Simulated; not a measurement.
# AlGa3N4: lattice vibrations and screening

Aim: for AlGa3N4, find the equilibrium cell, relax to small forces and stress and get the zone-centre modes.

Method: DFT PBEsol, scalar-relativistic, plane waves, PAW.

### Step 1. The system as given

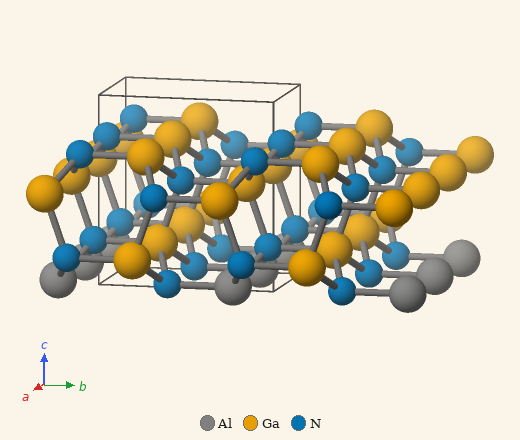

The starting structure, seen slightly off an axis (aluminium grey, gallium amber, nitrogen blue). 3×2×1 cells are drawn. Atoms on the faces are drawn again on the opposite ones.

Structure file:

```
CELL_PARAMETERS angstrom
-3.15932 0.00000 0.00000
0.00000 0.00000 -5.13241
0.00000 -5.47211 0.00000
ATOMIC_POSITIONS crystal
Al 0.50000 0.00000 0.16667
Ga 0.00000 0.00000 0.66667
Ga 0.00000 0.50000 0.33333
Ga 0.50000 0.50000 0.83333
N 0.50000 0.62500 0.16667
N 0.00000 0.62500 0.66667
N 0.00000 0.12500 0.33333
N 0.50000 0.12500 0.83333
```

### Step 2. Probe: one point at the start

The input, input.yaml:

```yaml
crystal:
  lattice:
    - [-3.15932362, 0.0, 0.0]
    - [0.0, 0.0, -5.13241064]
    - [0.0, -5.47210903, 0.0]
  atoms:
    - { symbol: Al, position: [0.5, 0.0, 0.16666667] }
    - { symbol: Ga, position: [0.0, 0.0, 0.66666667] }
    - { symbol: Ga, position: [1.0, 0.5, 0.33333333] }
    - { symbol: Ga, position: [0.5, 0.5, 0.83333333] }
    - { symbol: "N", position: [0.5, 0.625, 0.16666667] }
    - { symbol: "N", position: [0.0, 0.625, 0.66666667] }
    - { symbol: "N", position: [1.0, 0.125, 0.33333333] }
    - { symbol: "N", position: [0.5, 0.125, 0.83333333] }
basis:
  ecutwfc: 420
kpoints:
  mp_grid: { grid: [6, 4, 4] }
hamiltonian:
  xc: pbesol
scf:
  occupations: { method: gaussian, width: 0.1 }
output:
  forces: true
  stress: true
  eigenvalues: true
```

Run with:

```bash
$ dft run input.yaml --threads 2 --pin off --max-ram 5120MiB --backend cpu --events-out ev --progress --plain --runs-dir out
```

The log of the run (excerpt; [...] marks lines left out):

```text
[...]
SCF converged after 7 iterations
Free energy (F): -13274.398960 eV
[...]
E sigma→0 (E₀):  -13274.398960 eV
Fermi energy:    10.314275 eV
[...]
--- Forces (eV/Å), atoms counted from 1 ---
  atom   1  Al    -0.00000000    -0.04848345    -0.25002554
  atom   2  Ga    -0.00000000     0.03128755    -0.17812862
  atom   3  Ga    -0.00000000    -0.01636165    -0.09810945
  atom   4  Ga    -0.00000000     0.01779794    -0.11596788
  atom   5  N     -0.00000000     0.00220290    -0.74318013
  atom   6  N      0.00000000     0.00084493     0.17199232
  atom   7  N      0.00000000     0.81963435     0.77164288
  atom   8  N      0.00000000    -0.80691840     0.44175296
[...]
--- Stress (GPa, compression-positive) ---
        0.746314       0.000000       0.000000
        0.000000       0.593459      -0.018509
        0.000000      -0.018531       2.216673
  P = ⅓ Tr σ = 1.1855 GPa (11.855 kbar)
--- Band table (eV; the first three rows and the last of 40) ---
[...]
```

It took 4.6 s on 2 threads of Intel Xeon 6975P-C (Granite Rapids), shared host; peak memory 0.43 GiB.

Read-out: pressure 1.2 GPa, largest force 1.13 eV/Å, gap on this mesh 2.38 eV. With stress or forces this large, a rough relaxation on a coarse mesh goes ahead of the careful one.

### Step 3. Rough relaxation on the coarse mesh

input.yaml, as its differences from that of step 2:

```diff
@@ -26 +26,6 @@
   eigenvalues: true
+relax:
+  adjacent_minimum: "off"
+  f_tol: 0.05
+  max_steps: 80
+  cell: { stress_tol: 0.5 }
```

Run with:

```bash
$ dft run input.yaml --threads 2 --pin off --max-ram 5120MiB --backend cpu --events-out ev --progress --plain --runs-dir out
```

The log of the run:

```text
Warning: RAYON_NUM_THREADS=2 ignored (pool sized by the plan → 2); use --threads N
Engine: dft, x86_64-unknown-linux-gnu
Pseudopotentials: kind: paw
Pseudopotential: Al, paw, valence charge 3, recommended cutoff 420 eV (normal), Al.paw
Pseudopotential: Ga, paw, valence charge 13, recommended cutoff 420 eV (normal), Ga.paw
Pseudopotential: N, paw, valence charge 5, recommended cutoff 420 eV (normal), N.paw
Functional definition: PBEsol
  exchange = pbesol_x
  correlation = pbesol_c
Crystal: 8 atoms, lattice volume = 88.730 Å³
Basis set: ecut = 420 eV, 1721 PW (Γ), exchange–correlation on 48×72×80 points (8 copies of the dense FFT grid, shifted against one another)
Bands: 39, of which v1, the nominal top of the filled ones, is band 31 counted from 1 (30 counted from 0)
Symmetry: 2 space group operations
Space group: Pm (ITA 6), of the structure as read, at distance tolerance 4.5e-5 Å
k-points: 40 of 96 (time reversal used)
Non-local potential: Al, projectors of the file, l = 0: 2, l = 1: 2, l = 2: 1
Non-local potential: Ga, projectors of the file, l = 0: 2, l = 1: 2, l = 2: 3, l = 3: 1
Non-local potential: N, projectors of the file, l = 0: 2, l = 1: 2, l = 2: 1
PAW form: soft (Blöchl's): semilocal exchange-correlation on the pseudo side does not see the compensation charge
PAW frozen core: Al, regenerated for the run's functional, and the local potential with it (the file was generated under x = pbe(κ = 0.804, μ = 0.2195149727645171), c = pbe(β = 0.06672455060314922))
PAW frozen core: Ga, regenerated for the run's functional, and the local potential with it (the file was generated under x = pbe(κ = 0.804, μ = 0.2195149727645171), c = pbe(β = 0.06672455060314922))
PAW frozen core: N, regenerated for the run's functional, and the local potential with it (the file was generated under x = pbe(κ = 0.804, μ = 0.2195149727645171), c = pbe(β = 0.06672455060314922))
PAW one-centre angular grid: Al, 110 points (default); XC on 64 Gauss nodes
PAW one-centre angular grid: Ga, 590 points (default); XC on 64 Gauss nodes
PAW one-centre angular grid: N, 110 points (default); XC on 64 Gauss nodes
Initial density: superposition of atomic densities (neutral atoms: chi_scale 0, normalization atom), corrected by the library's trained network
Initial wavefunctions: pseudopotential atomic-orbital guess
Functional: x = pbesol(κ = 0.804, μ = 0.12345679012345678), c = pbesol(β = 0.046)
SCF iter   1: F=—  HF=-13274.436775 eV  |F-HF|=—  |Δ(HF+E_count)|=         —  Δρ=1.21e-2  dr2=1.29e-1  ethr=1.77e-3  ⟨swp⟩=6.0  Hψ=6184  notcnv=0
preconditioner: auto → Resta (q_TF=auto, 2.570 Å⁻¹)  ε∞=4.7  [insulator: Δε(μ)=2.300 eV  Ē_g=16.161 eV  σ=0.100 eV  W_gap=1.00  n_scr=22 (ndim 8)  ℏωp=31.0 eV  f_vac=0.000  D(μ)=0.00/eV (n_scr^D=0)  ε∞_Penn≈4.7]
SCF iter   2: F=—  HF=-13274.399768 eV  |F-HF|=—  |Δ(HF+E_count)|=   3.70e-2  Δρ=1.90e-3  dr2=3.61e-3  ethr=2.08e-4  ⟨swp⟩=2.0  Hψ=2370  notcnv=0  defer=117
SCF iter   3: F=—  HF=-13274.399165 eV  |F-HF|=—  |Δ(HF+E_count)|=   6.03e-4  Δρ=9.10e-4  dr2=8.11e-4  ethr=5.82e-6  ⟨swp⟩=2.5  Hψ=2091  notcnv=0  defer=117
SCF iter   4: F=—  HF=-13274.399067 eV  |F-HF|=—  |Δ(HF+E_count)|=   9.79e-5  Δρ=2.42e-4  dr2=4.97e-5  ethr=1.31e-6  ⟨swp⟩=3.0  Hψ=2802  notcnv=0  defer=117
SCF iter   5: F=—  HF=-13274.398958 eV  |F-HF|=—  |Δ(HF+E_count)|=   1.08e-4  Δρ=1.18e-4  dr2=1.01e-5  ethr=8.02e-8  ⟨swp⟩=2.0  Hψ=2663  notcnv=0  defer=117
SCF iter   6: F=—  HF=-13274.398960 eV  |F-HF|=—  |Δ(HF+E_count)|=   1.35e-6  Δρ=3.85e-5  dr2=1.58e-6  ethr=1.64e-8  ⟨swp⟩=2.1  Hψ=2543  notcnv=0  defer=117
SCF iter   7: F=-13274.398960 eV  HF=-13274.398960 eV  |F-HF|=6.83e-9  |Δ(HF+E_count)|=   2.57e-7  Δρ=1.08e-5  dr2=9.53e-8  ethr=1.61e-10  ⟨swp⟩=8.1  Hψ=7392  notcnv=0
SCF 1 converged in 7 iterations: F = -13274.398960 eV  dr2 = 9.53e-8
relax step   1: F+E_penalty+E_count = -13274.39895951 eV  Δ(F+E_penalty+E_count) = +0.000e0 eV  max|allowed force component| = 8.196e-1 eV/Å  Δτ_max = 0.0000 Å  P = +1.185 GPa  Ω = 88.730 Å³  (7 SCF iters, dr2 threshold 1.00e-7 eV, accepted)
Crystal: 8 atoms, lattice volume = 89.037 Å³
Basis set: ecut = 420 eV, 1745 PW (Γ), exchange–correlation on 48×72×80 points (8 copies of the dense FFT grid, shifted against one another)
Initial density: handed on by an earlier stage of this run
Initial wavefunctions: those handed on with the density
iter 1 solved again at ethr=1.20e-5 eV; its pass at ethr=3.10e-3 eV (dr2=7.46e-3 eV) is discarded
SCF iter   1: F=—  HF=-13274.452045 eV  |F-HF|=—  |Δ(HF+E_count)|=         —  Δρ=2.64e-3  dr2=7.86e-3  ethr=1.20e-5  ⟨swp⟩=1.0  Hψ=5860  notcnv=0
preconditioner: auto → Resta (q_TF=auto, 2.569 Å⁻¹)  ε∞=4.7  [insulator: Δε(μ)=2.356 eV  Ē_g=16.142 eV  σ=0.100 eV  W_gap=1.00  n_scr=22 (ndim 8)  ℏωp=31.0 eV  f_vac=0.000  D(μ)=0.00/eV (n_scr^D=0)  ε∞_Penn≈4.7]
SCF iter   2: F=—  HF=-13274.450049 eV  |F-HF|=—  |Δ(HF+E_count)|=   2.00e-3  Δρ=1.26e-3  dr2=1.79e-3  ethr=1.20e-5  ⟨swp⟩=2.0  Hψ=1898  notcnv=0
SCF iter   3: F=—  HF=-13274.449518 eV  |F-HF|=—  |Δ(HF+E_count)|=   5.31e-4  Δρ=3.29e-4  dr2=1.04e-4  ethr=2.89e-6  ⟨swp⟩=2.0  Hψ=2024  notcnv=0
SCF iter   4: F=—  HF=-13274.449474 eV  |F-HF|=—  |Δ(HF+E_count)|=   4.40e-5  Δρ=9.27e-5  dr2=1.11e-5  ethr=1.68e-7  ⟨swp⟩=2.0  Hψ=2700  notcnv=0
SCF iter   5: F=—  HF=-13274.449472 eV  |F-HF|=—  |Δ(HF+E_count)|=   1.76e-6  Δρ=5.31e-5  dr2=2.60e-6  ethr=1.79e-8  ⟨swp⟩=2.0  Hψ=2751  notcnv=0
SCF iter   6: F=-13274.449471 eV  HF=-13274.449471 eV  |F-HF|=6.26e-8  |Δ(HF+E_count)|=   9.80e-7  Δρ=1.41e-5  dr2=2.15e-7  ethr=1.29e-9  ⟨swp⟩=6.2  Hψ=6869  notcnv=0
SCF 2 converged in 6 iterations: F = -13274.449471 eV  dr2 = 2.15e-7
relax step   2: F+E_penalty+E_count = -13274.44947085 eV  Δ(F+E_penalty+E_count) = -5.051e-2 eV  max|allowed force component| = 4.095e-1 eV/Å  Δτ_max = 0.0247 Å  P = +0.308 GPa  Ω = 89.037 Å³  energy of the carried Pulay correction = -1.012e-3 eV  (6 SCF iters, dr2 threshold 8.00e-7 eV, accepted)
Crystal: 8 atoms, lattice volume = 89.089 Å³
iter 1 solved again at ethr=1.08e-5 eV; its pass at ethr=3.10e-3 eV (dr2=6.67e-3 eV) is discarded
SCF iter   1: F=—  HF=-13274.466640 eV  |F-HF|=—  |Δ(HF+E_count)|=         —  Δρ=2.26e-3  dr2=7.12e-3  ethr=1.08e-5  ⟨swp⟩=1.0  Hψ=5894  notcnv=0
preconditioner: auto → Resta (q_TF=auto, 2.568 Å⁻¹)  ε∞=4.7  [insulator: Δε(μ)=2.357 eV  Ē_g=16.129 eV  σ=0.100 eV  W_gap=1.00  n_scr=22 (ndim 8)  ℏωp=31.0 eV  f_vac=0.000  D(μ)=0.00/eV (n_scr^D=0)  ε∞_Penn≈4.7]
SCF iter   2: F=—  HF=-13274.464797 eV  |F-HF|=—  |Δ(HF+E_count)|=   1.84e-3  Δρ=1.11e-3  dr2=1.68e-3  ethr=1.08e-5  ⟨swp⟩=2.0  Hψ=1860  notcnv=0
SCF iter   3: F=—  HF=-13274.464289 eV  |F-HF|=—  |Δ(HF+E_count)|=   5.08e-4  Δρ=3.43e-4  dr2=1.00e-4  ethr=2.71e-6  ⟨swp⟩=2.0  Hψ=2030  notcnv=0
SCF iter   4: F=—  HF=-13274.464281 eV  |F-HF|=—  |Δ(HF+E_count)|=   8.13e-6  Δρ=8.41e-5  dr2=7.57e-6  ethr=1.62e-7  ⟨swp⟩=2.0  Hψ=2682  notcnv=0
SCF iter   5: F=—  HF=-13274.464280 eV  |F-HF|=—  |Δ(HF+E_count)|=   1.44e-6  Δρ=4.04e-5  dr2=1.48e-6  ethr=1.29e-9  ⟨swp⟩=6.8  Hψ=6962  notcnv=0
SCF iter   6: F=-13274.464279 eV  HF=-13274.464279 eV  |F-HF|=1.29e-8  |Δ(HF+E_count)|=   4.48e-7  Δρ=1.12e-5  dr2=1.03e-7  ethr=1.29e-9  ⟨swp⟩=5.0  Hψ=6350  notcnv=0
SCF 3 converged in 6 iterations: F = -13274.464279 eV  dr2 = 1.03e-7
relax step   3: F+E_penalty+E_count = -13274.46427917 eV  Δ(F+E_penalty+E_count) = -1.481e-2 eV  max|allowed force component| = 5.925e-2 eV/Å  Δτ_max = 0.0245 Å  P = +0.129 GPa  Ω = 89.089 Å³  energy of the carried Pulay correction = -1.183e-3 eV  (6 SCF iters, dr2 threshold 8.00e-7 eV, accepted)
Crystal: 8 atoms, lattice volume = 89.142 Å³
iter 1 solved again at ethr=1.98e-7 eV; its pass at ethr=3.10e-3 eV (dr2=1.23e-4 eV) is discarded
SCF iter   1: F=—  HF=-13274.464500 eV  |F-HF|=—  |Δ(HF+E_count)|=         —  Δρ=4.81e-4  dr2=1.27e-4  ethr=1.98e-7  ⟨swp⟩=3.0  Hψ=7016  notcnv=0
preconditioner: auto → Resta (q_TF=auto, 2.568 Å⁻¹)  ε∞=4.7  [insulator: Δε(μ)=2.360 eV  Ē_g=16.135 eV  σ=0.100 eV  W_gap=1.00  n_scr=22 (ndim 8)  ℏωp=31.0 eV  f_vac=0.000  D(μ)=0.00/eV (n_scr^D=0)  ε∞_Penn≈4.7]
SCF iter   2: F=—  HF=-13274.464492 eV  |F-HF|=—  |Δ(HF+E_count)|=   8.20e-6  Δρ=2.40e-4  dr2=3.16e-5  ethr=1.98e-7  ⟨swp⟩=2.2  Hψ=2541  notcnv=0
SCF iter   3: F=—  HF=-13274.464484 eV  |F-HF|=—  |Δ(HF+E_count)|=   7.50e-6  Δρ=5.27e-5  dr2=2.52e-6  ethr=5.10e-8  ⟨swp⟩=2.0  Hψ=2622  notcnv=0
SCF iter   4: F=—  HF=-13274.464484 eV  |F-HF|=—  |Δ(HF+E_count)|=   4.18e-7  Δρ=1.93e-5  dr2=3.18e-7  ethr=4.06e-9  ⟨swp⟩=2.0  Hψ=2655  notcnv=0
SCF iter   5: F=-13274.464484 eV  HF=-13274.464484 eV  |F-HF|=5.45e-8  |Δ(HF+E_count)|=   2.41e-8  Δρ=8.17e-6  dr2=3.94e-8  ethr=3.54e-10  ⟨swp⟩=4.9  Hψ=5894  notcnv=0
SCF 4 converged in 5 iterations: F = -13274.464484 eV  dr2 = 3.94e-8
relax step   4: F+E_penalty+E_count = -13274.46448356 eV  Δ(F+E_penalty+E_count) = -2.044e-4 eV  max|allowed force component| = 6.573e-3 eV/Å  Δτ_max = 0.0032 Å  P = +0.010 GPa  Ω = 89.142 Å³  energy of the carried Pulay correction = -1.359e-3 eV  (5 SCF iters, dr2 threshold 2.19e-7 eV, accepted)
Initial wavefunctions: pseudopotential atomic-orbital guess (no wavefunctions were taken with the density)
iter 1 solved again at ethr=3.90e-8 eV; its pass at ethr=3.10e-3 eV (dr2=2.42e-5 eV) is discarded
SCF iter   1: F=—  HF=-13274.465630 eV  |F-HF|=—  |Δ(HF+E_count)|=         —  Δρ=1.56e-4  dr2=6.30e-7  ethr=3.90e-8  ⟨swp⟩=3.1  Hψ=10535  notcnv=0
preconditioner: auto → Resta (q_TF=auto, 2.568 Å⁻¹)  ε∞=4.7  [insulator: Δε(μ)=2.361 eV  Ē_g=16.135 eV  σ=0.100 eV  W_gap=1.00  n_scr=22 (ndim 8)  ℏωp=31.0 eV  f_vac=0.000  D(μ)=0.00/eV (n_scr^D=0)  ε∞_Penn≈4.7]
SCF iter   2: F=—  HF=-13274.465703 eV  |F-HF|=—  |Δ(HF+E_count)|=   7.29e-5  Δρ=7.87e-5  dr2=1.45e-7  ethr=1.02e-9  ⟨swp⟩=2.0  Hψ=2761  notcnv=0
SCF iter   3: F=—  HF=-13274.465719 eV  |F-HF|=—  |Δ(HF+E_count)|=   1.61e-5  Δρ=1.11e-5  dr2=9.12e-9  ethr=2.34e-10  ⟨swp⟩=1.0  Hψ=1560  notcnv=0
SCF iter   4: F=-13274.465719 eV  HF=-13274.465719 eV  |F-HF|=6.17e-10  |Δ(HF+E_count)|=   2.91e-7  Δρ=8.73e-7  dr2=3.56e-10  ethr=1.29e-11  ⟨swp⟩=5.1  Hψ=5834  notcnv=0
SCF 5 converged in 4 iterations: F = -13274.465719 eV  dr2 = 3.56e-10
relax step   5: F+E_penalty+E_count = -13274.46571902 eV  Δ(F+E_penalty+E_count) = -1.235e-3 eV  max|allowed force component| = 6.603e-3 eV/Å  Δτ_max = 0.0000 Å  P = +0.034 GPa  Ω = 89.142 Å³  stress off target by 3.91e-2 GPa  SCF on the basis re-selected at this cell (its energy is not comparable with the rows above)  (4 SCF iters)
basis re-selected at this cell: Δ(F+E_penalty+E_count) = -1.235e-3 eV, ΔP = +0.024 GPa vs the last step (what re-selecting the basis moved, of the pressure what is left beyond the Pulay correction that the steps carried, after the strain that the cell walked since its last selection, with what the two solves' SCF thresholds leave and, on support functions, any second-order correction that the steps lacked; it is no measure of the basis error at this ecutwfc). This SCF's stress stands 3.91e-2 GPa from its target on what of the cell is left free (relax.cell.stress_tol is 5.00e-1 GPa) and its largest allowed force component is 6.60e-3 eV/Å (relax.f_tol is 5.00e-2 eV/Å): within both
SCF converged after 4 iterations
Free energy (F): -13274.465719 eV
Harris-Foulkes:  -13274.465719 eV  (|F-HF|=6.17e-10)
Internal energy: -13274.465719 eV  (E = F + TS)
E sigma→0 (E₀):  -13274.465719 eV
Fermi energy:    10.203275 eV
--- Per-component energies (eV) ---
  E_band       = -18.172899
  E_kinetic    = 898.976551
  E_local      = -6609.132829  (includes V_loc(G=0)·N_el)
  E_nonlocal   = 1482.340341
  E_hartree    = 3026.897886
  E_xc         = -483.773887
  E_vxc        = -509.090446  (∫ρ·V_xc dr)
  E_paw        = -6805.919240  (= ΣΔE_a)
  E_vpaw       = -1335.062297  (= ΣTr[D̂ρ^β])
  E_aug_tail   = 0.000154  (compensation charges beyond the density's cutoff)
  E_ewald      = -4786.575161
  E_core_change = 2.720468  (= ΣΔE_core)
  E_smearing   = -0.000000  (= −TS)
  E_closure    = 0.000000  (closes the sum)
  Σ components = -13274.465719   (vs F -13274.465719, Δ=0.00e0)
--- Forces (eV/Å), atoms counted from 1 ---
  atom   1  Al    -0.00000000    -0.00125033    -0.00093265
  atom   2  Ga    -0.00000000     0.00200920    -0.00184711
  atom   3  Ga    -0.00000000    -0.00369130     0.00373244
  atom   4  Ga    -0.00000000     0.00522962     0.00660485
  atom   5  N     -0.00000000    -0.00134639    -0.00021368
  atom   6  N     -0.00000000    -0.00065058    -0.00451545
  atom   7  N      0.00000000     0.00346082    -0.00018293
  atom   8  N      0.00000000    -0.00375782    -0.00262823
  max |Σ_I F_I| component: 1.72e-5 eV/Å
--- Stress (GPa, compression-positive) ---
        0.035323       0.000000       0.000000
        0.000000       0.028297       0.001855
        0.000000       0.001829       0.038776
  P = ⅓ Tr σ = 0.0341 GPa (0.341 kbar)
--- Band table (eV; the first three rows and the last of 40) ---
  k-point 0: bands = ["-6.7948", "-5.8712", "-5.6668", "-5.4055", "-4.2867", "-4.2849", "-4.2726", "-4.2252", "-4.1832", "-4.1333", "-4.1277", "-4.0869", "-4.0323", "-3.9841", "-3.9789", "-3.9274", "-3.0788", "-2.9462", "-2.3947", "2.0891", "2.7491", "4.0070", "4.9639", "6.3954", "6.8440", "7.8982", "7.9875", "8.1653", "8.9396", "8.9947", "9.0226", "11.3840", "13.6388", "14.1902", "14.7353", "15.4187", "18.0378", "18.5816", "19.0567"]
  k-point 1: bands = ["-6.6352", "-5.9343", "-5.6759", "-5.4263", "-4.2828", "-4.2704", "-4.2388", "-4.2142", "-4.1765", "-4.1369", "-4.1348", "-4.0875", "-4.0400", "-4.0058", "-3.9908", "-3.9348", "-3.5605", "-2.8362", "-2.3141", "2.3275", "3.2223", "4.1722", "4.8418", "6.5872", "6.9973", "7.4903", "7.6840", "7.9184", "8.2172", "8.8196", "8.9013", "12.3577", "14.2006", "14.4685", "15.0107", "15.6289", "17.6196", "18.1225", "18.4505"]
  k-point 2: bands = ["-6.3120", "-6.1800", "-5.6711", "-5.4465", "-4.2766", "-4.2580", "-4.1869", "-4.1834", "-4.1525", "-4.1458", "-4.1122", "-4.0891", "-4.0525", "-4.0114", "-4.0052", "-3.9819", "-3.9389", "-2.6867", "-2.4202", "2.8482", "3.1252", "4.9223", "5.2181", "6.0366", "6.4897", "7.0081", "7.1956", "8.2451", "8.4107", "8.4423", "8.6852", "13.5873", "13.7445", "15.1285", "15.4477", "16.4333", "16.7391", "17.4187", "18.0200"]
  k-point 39: bands = ["-5.8229", "-5.6540", "-5.5671", "-5.1887", "-4.2681", "-4.2392", "-4.1624", "-4.1587", "-4.1219", "-4.1124", "-4.0724", "-4.0329", "-4.0192", "-3.9493", "-3.9383", "-3.1900", "-2.7420", "-2.6523", "-2.5454", "2.3064", "2.4320", "2.4761", "3.2028", "6.9514", "7.0612", "7.1653", "7.1824", "7.2545", "7.2857", "7.3643", "7.3818", "13.3407", "13.4209", "13.4904", "13.8937", "16.2191", "16.8588", "17.0450", "17.9828"]
--- Relaxed structure (4 steps of the walk, 4 accepted, 1 SCFs on fresh bases) ---
  F+E_penalty+E_count = -13274.46571902 eV   max|allowed force component| = 6.603e-3 eV/Å   (the final SCF, on the basis selected at the relaxed cell)
  cell:  # Å, volume = 89.1424 Å³
    - [-3.1651629139387296, 1.1476938199993212e-19, -1.2662986530078734e-18]
    - [-2.057138002252293e-18, 0.0016793572577458078, -5.141453593605983]
    - [1.9878640087188918e-19, -5.477750693090601, 0.0017905087217859235]
  atoms:
    - { symbol: Al, position: [0.5, 0.0022326653064597217, 0.16735876243610454] }
    - { symbol: Ga, position: [2.3922185403285864e-19, 0.0013263658755434972, 0.6662087988029287] }
    - { symbol: Ga, position: [1.0, 0.5006569873390326, 0.3315066701006044] }
    - { symbol: Ga, position: [0.5, 0.5007275200243999, 0.8349708560625455] }
    - { symbol: N, position: [0.5, 0.6327987063447762, 0.167294383028917] }
    - { symbol: N, position: [-5.567607607547314e-19, 0.6219130392501461, 0.6662171442376733] }
    - { symbol: N, position: [1.0, 0.11917491484133792, 0.3263907660663417] }
    - { symbol: N, position: [0.5, 0.12116980101830407, 0.8400526192648838] }
```

Wall time 18 s (2 threads of Intel Xeon 6975P-C (Granite Rapids), shared host); peak memory 0.46 GiB.

Relaxation path:

```
step  energy from step 1 (eV/cell)  largest force component (eV/Å)  pressure (GPa)  volume (Å³)
   1                        0.0000                          0.8196            1.19        88.73
   2                       -0.0505                          0.4095            0.31        89.04
   3                       -0.0653                          0.0593            0.13        89.09
   4                       -0.0655                          0.0066            0.01        89.14
   5                       -0.0668                          0.0066            0.03        89.14
```

Step 1 is the start. Step 5 repeats the geometry before it on a plane-wave basis chosen anew for that cell, so its energy need not be comparable with the rows above.

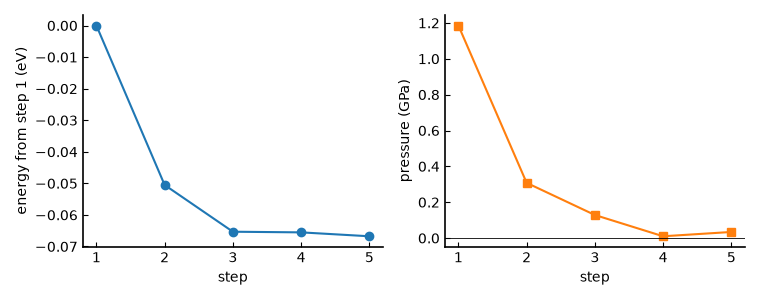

Energy and pressure along the relaxation.

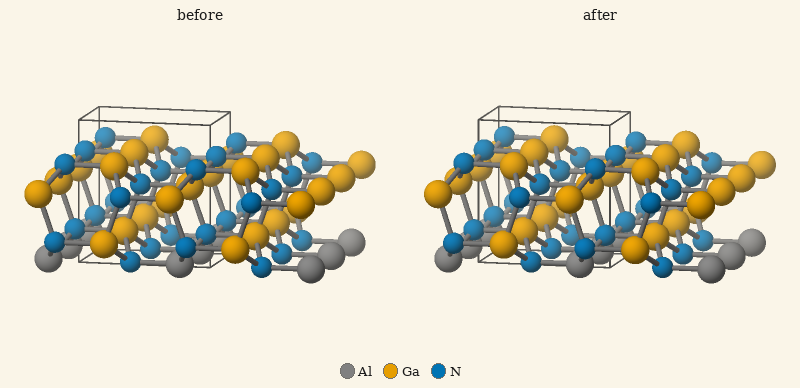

The structure before (left) and after (right) the relaxation, drawn at the same scale. The change is too small to see at this scale.

|  | before | after | change |
| --- | --- | --- | --- |
| a (Å) | 3.159 | 3.165 | +0.2 % |
| b (Å) | 5.132 | 5.141 | +0.2 % |
| c (Å) | 5.472 | 5.478 | +0.1 % |
| α (°) | 90.00 | 90.04 | 0.0 % |
| volume (Å³/atom) | 11.09 | 11.14 | +0.5 % |
| shortest distance (Å) | 1.925 | 1.895 | -1.6 % |
| space group (0.01 Å) | Pm | Pm | same |

Forces and stress were held to the start's 2 operations: a distortion of lower symmetry was not tested.

[end of part 1 of 4]
